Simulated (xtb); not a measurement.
Run report: C$_{4}$CrN$_{4}$ (charge −2), frequency calculation (part 1 of 2)

- system: C$_{4}$CrN$_{4}$, charge −2, multiplicity 5
- method: GFN2-xTB (xtb 6.7.1 later snapshot)

The geometry was optimised with GFN2-xTB.

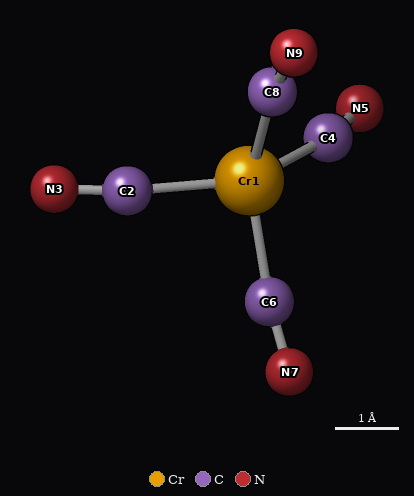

Fig. 1: The input geometry (ball-and-stick view, seen at an oblique angle; atoms are numbered from 1 in the order of the input). Sticks mark near contacts.

**Input file (struc.xyz)**
```
9

Cr     0.000225     0.000009     0.000134
C     -0.452985    -0.070556     1.947444
N     -0.444095    -0.112176     3.118766
C      1.575110     0.048260    -1.232668
N      2.641357     0.068717    -1.718992
C     -0.566200     1.896621    -0.290169
N     -1.107212     2.889749    -0.598111
C     -0.555376    -1.874405    -0.424320
N     -1.090815    -2.846219    -0.802073
```

**File xtb.inp**
```
$chrg -2
$spin 4
$hess
   sccacc=0.05
$end
```

Machine: 1 thread of Arm Neoverse V1, 24 GiB of memory available, shared host.

Run as:
```bash
xtb struc.xyz --hess --input xtb.inp | tee struc.out
```

**Log**
```
* xtb version 6.7.1
   ID    Z sym.   atoms
    1   24 Cr     1
    2    6 C      2, 4, 6, 8
    3    7 N      3, 5, 7, 9

           -------------------------------------------------
          |                Calculation Setup                |
           -------------------------------------------------

          program call               : xtb struc.xyz --hess --input xtb.inp
          coordinate file            : struc.xyz
          omp threads                :                     1

           -------------------------------------------------
          |                 G F N 2 - x T B                 |
           -------------------------------------------------

      * Hamiltonian:
        H0-scaling (s, p, d)           1.850000    2.230000    2.230000
        zeta-weighting                 0.500000
      * Dispersion:
        s8                             2.700000
        a1                             0.520000
        a2                             5.000000
        s9                             5.000000
      * Repulsion:
        kExp                           1.500000    1.000000
        rExp                           1.000000
      * Coulomb:
        alpha                          2.000000
        third order                    shell-resolved
        anisotropic                    true
        a3                             3.000000
        a5                             4.000000
        cn-shift                       1.200000
        cn-exp                         4.000000
        max-rad                        5.000000

          ...................................................
          :                      SETUP                      :
          :.................................................:
          :  # basis functions                  42          :
          :  # atomic orbitals                  41          :
          :  # shells                           19          :
          :  # electrons                        44          :
          :  max. iterations                   250          :
          :  Hamiltonian                  GFN2-xTB          :
          :  restarted?                      false          :
          :  GBSA solvation                  false          :
          :  PC potential                    false          :
          :  electronic temp.          300.0000000     K    :
          :  accuracy                    1.0000000          :
          :  -> integral cutoff          0.2500000E+02      :
          :  -> integral neglect         0.1000000E-07      :
          :  -> SCF convergence          0.1000000E-05 Eh   :
          :  -> wf. convergence          0.1000000E-03 e    :
          :  Broyden damping             0.4000000          :
          :  net charge                         -2          :
          :  unpaired electrons                  4          :
          ...................................................

 iter      E             dE          RMSdq      gap      omega  full diag
   1    -15.2078876 -0.152079E+02  0.211E+01    3.00       0.0  T
   2    -13.4916132  0.171627E+01  0.245E+01    0.15       1.0  T
   3    -17.6915047 -0.419989E+01  0.172E+01    0.15       1.0  T
   4    -19.4375279 -0.174602E+01  0.151E+01    0.17       1.0  T
   5    -18.8814200  0.556108E+00  0.172E+01    0.56       1.0  T
   6    -19.0042776 -0.122858E+00  0.172E+01    0.42       1.0  T
   7    -22.4707315 -0.346645E+01  0.106E+01    2.03       1.0  T
   8    -14.4505303  0.802020E+01  0.259E+01    1.80       1.0  T
   9    -20.8715820 -0.642105E+01  0.176E+01    2.64       1.0  T
  10    -20.9062911 -0.347091E-01  0.182E+01    2.61       1.0  T
  11    -22.5573735 -0.165108E+01  0.442E+00    2.41       1.0  T
  12    -22.5943190 -0.369455E-01  0.516E+00    2.26       1.0  T
  13    -22.7399873 -0.145668E+00  0.436E+00    1.76       1.0  T
  14    -22.7437792 -0.379199E-02  0.304E+00    1.79       1.0  T
  15    -22.7413617  0.241755E-02  0.108E+00    1.70       1.0  T
  16    -22.7348684  0.649326E-02  0.108E+00    1.65       1.0  T
  17    -22.7097913  0.250771E-01  0.205E+00    1.52       1.0  T
  18    -22.7025763  0.721506E-02  0.230E+00    1.49       1.0  T
  19    -22.7156447 -0.130684E-01  0.231E+00    1.54       1.0  T
  20    -22.7250495 -0.940482E-02  0.169E+00    1.58       1.0  T
  21    -22.7412666 -0.162171E-01  0.680E-01    1.70       1.0  T
  22    -22.7476647 -0.639806E-02  0.462E-01    1.80       1.0  T
  23    -22.7477661 -0.101461E-03  0.479E-01    1.80       1.0  T
  24    -22.7481315 -0.365336E-03  0.482E-01    1.82       1.0  T
  25    -22.7481541 -0.226012E-04  0.441E-01    1.82       1.0  T
  26    -22.7482502 -0.961431E-04  0.309E-01    1.83       1.0  T
  27    -22.7483078 -0.575920E-04  0.149E-01    1.85       1.0  T
  28    -22.7483191 -0.112699E-04  0.791E-02    1.85       1.0  T
  29    -22.7483183  0.740493E-06  0.434E-02    1.85       1.0  T
  30    -22.7483202 -0.191189E-05  0.184E-02    1.85       1.8  T
  31    -22.7483236 -0.333705E-05  0.613E-03    1.85       5.4  T
  32    -22.7483238 -0.242608E-06  0.554E-03    1.85       6.0  T
  33    -22.7483238 -0.264186E-07  0.303E-03    1.85      11.0  T
  34    -22.7483240 -0.134706E-06  0.158E-03    1.85      21.1  T
  35    -22.7483240 -0.240206E-07  0.551E-04    1.85      60.5  T
  36    -22.7483240  0.276508E-09  0.244E-04    1.85     136.7  T

   *** convergence criteria satisfied after 36 iterations ***

         #    Occupation            Energy/Eh            Energy/eV
      -------------------------------------------------------------
         1        2.0000           -0.3192799              -8.6880
       ...           ...                  ...                  ...
        18        2.0000           -0.0634933              -1.7277
        19        2.0000           -0.0634894              -1.7276
        20        2.0000           -0.0567930              -1.5454
        21        1.0000            0.0002028               0.0055
        22        1.0000            0.0161064               0.4383
        23        1.0000            0.0169235               0.4605
        24        1.0000            0.0169284               0.4606 (HOMO)
        25                          0.0849157               2.3107 (LUMO)
        26                          0.1273223               3.4646
        27                          0.1273313               3.4649
        28                          0.1388192               3.7775
        29                          0.1410759               3.8389
       ...                                ...                  ...
        41                          1.2458816              33.9022
      -------------------------------------------------------------
                  HL-Gap            0.0679873 Eh            1.8500 eV
             Fermi-level            0.0113135 Eh            0.3079 eV

 SCC (total)                   0 d,  0 h,  0 min,  0.016 sec
 SCC setup                      ...        0 min,  0.000 sec (  0.470%)
 Dispersion                     ...        0 min,  0.000 sec (  0.424%)
 classical contributions        ...        0 min,  0.000 sec (  0.045%)
 integral evaluation            ...        0 min,  0.001 sec (  6.790%)
 iterations                     ...        0 min,  0.013 sec ( 79.344%)
 molecular gradient             ...        0 min,  0.002 sec ( 12.074%)
 printout                       ...        0 min,  0.000 sec (  0.764%)

         :::::::::::::::::::::::::::::::::::::::::::::::::::::
         ::                     SUMMARY                     ::
         :::::::::::::::::::::::::::::::::::::::::::::::::::::
         :: total energy             -22.383499869132 Eh    ::
         :: gradient norm              0.000038777235 Eh/a0 ::
         :: HOMO-LUMO gap              1.850029025316 eV    ::
         ::.................................................::
         :: SCC energy               -22.748290050609 Eh    ::
         :: -> isotropic ES            0.395554019021 Eh    ::
         :: -> anisotropic ES          0.016286464450 Eh    ::
         :: -> anisotropic XC          0.044882082140 Eh    ::
         :: -> dispersion             -0.009028105246 Eh    ::
         :: repulsion energy           0.364790181477 Eh    ::
         :: add. restraining           0.000000000000 Eh    ::
         :: total charge              -2.000000000000 e     ::
         :::::::::::::::::::::::::::::::::::::::::::::::::::::

           -------------------------------------------------
          |                Numerical Hessian                |
           -------------------------------------------------
step length          :   0.00500
SCC accuracy         :   0.05000
Hessian scale factor :   1.00000
frozen atoms in %    :   0.00000    0
RMS gradient         :   0.00004
estimated CPU  time      0.01 min

writing file <hessian>, containing the non-mass-weighted Hessian matrix in atomic units (Eₕ/Bohr²).

 projected vibrational frequencies (cm⁻¹)
eigval :       -0.00    -0.00    -0.00    -0.00     0.00     0.00
eigval :       40.26    73.79    79.87    85.23    85.24   201.25
eigval :      201.34   221.64   230.78   318.91   327.53   327.58
eigval :      354.43   357.87   379.26   439.71   439.78  2120.07
eigval :     2126.19  2126.26  2170.84
           -------------------------------------------------
          |                Property Printout                |
           -------------------------------------------------

    * Orbital Energies and Occupations
```
